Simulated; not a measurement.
# Work function of Rh(100) under Si

r²SCAN in the unnamed code; the work function is that of the covered face.

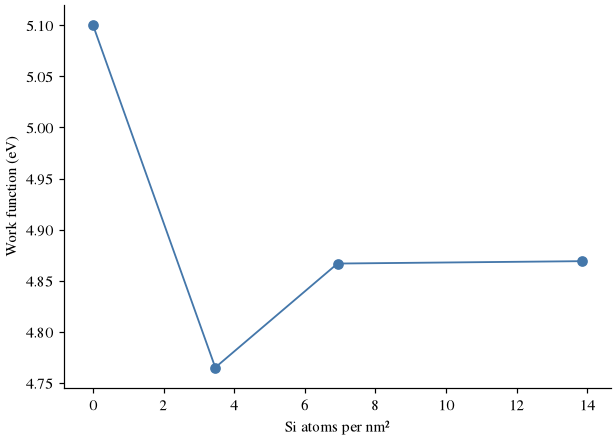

The clean face has 5.10 eV. With Si the work function falls to 4.77 eV at 3.5 per nm², and then rises again to 4.87 eV. Si was placed on top of metal atoms in every run. Whether layers this dense form on the real surface, or with other sites, isn't tested.

| Si per nm² | work function (eV) |
| --- | --- |
| 0.00 | 5.10 |
| 3.46 | 4.77 |
| 6.93 | 4.87 |
| 13.85 | 4.87 |

Values given without a source come from calculations.

Measured cost of this study's runs, whether or not they are used above (unnamed code, r2SCAN, cutoff 500 eV), all on 4 threads of Arm Neoverse V1, shared host:

| run | formula | atoms | k-mesh | wall time |
| --- | --- | --- | --- | --- |
| relaxation of atoms | Rh | 4 | 11×11×1 | 28 s |
| relaxation of atoms and DOS | SiRh16 | 17 | 6×6×1 | 9.5 min |
| relaxation of atoms and DOS | SiRh8 | 18 | 6×6×1 | 9.7 min |
| relaxation of atoms | SiRh4 | 5 | 11×11×1 | 51 s |
